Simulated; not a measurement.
# Layer-resolved density of states of Mg/Al(100)

The density of states of Mg/Al(100), projected onto the atoms of each layer (PBE, 6 × 6 k-points in the plane). Symbols along the top name the layers, the dashed line is the Fermi level. The brightest or darkest 1 % of values share one colour.

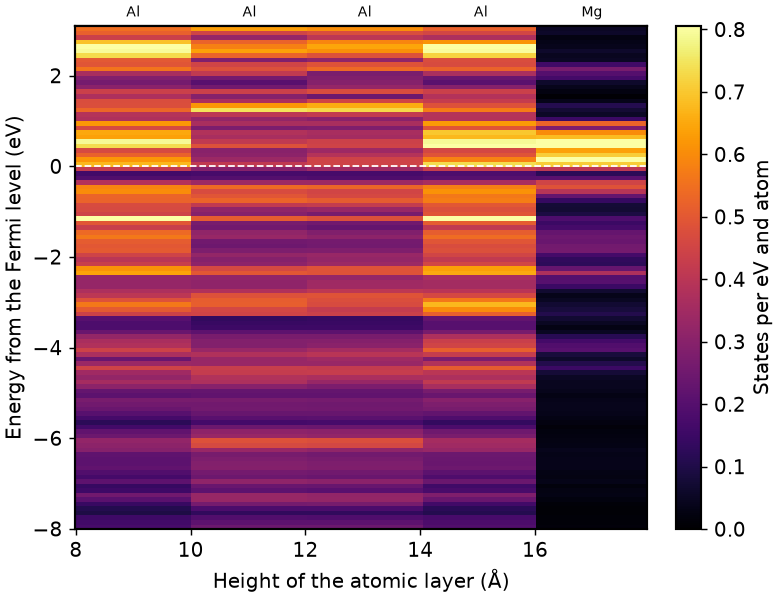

Within 1 eV of the Fermi level the Al layers at 9.0 and 15.1 Å have the most states, 0.54 per eV and atom, and the Al layers at 11.0 and 13.0 Å the fewest, 0.37. There is one Mg atom to 32.8 Å² of surface. Mg sits on the upper face alone, in hollows; whether it would rather sit elsewhere isn't told here. The lower face is bare. Only some of the empty bands were computed, so the map stops below the last of them and may lack states near its top.

Cost of the run (relaxation of atoms and DOS, PBE, MgAl16, 17 atoms, k-mesh 6×6×1, cutoff 420 eV): 71 s of wall time on 2 threads of Arm Neoverse V1, shared host.
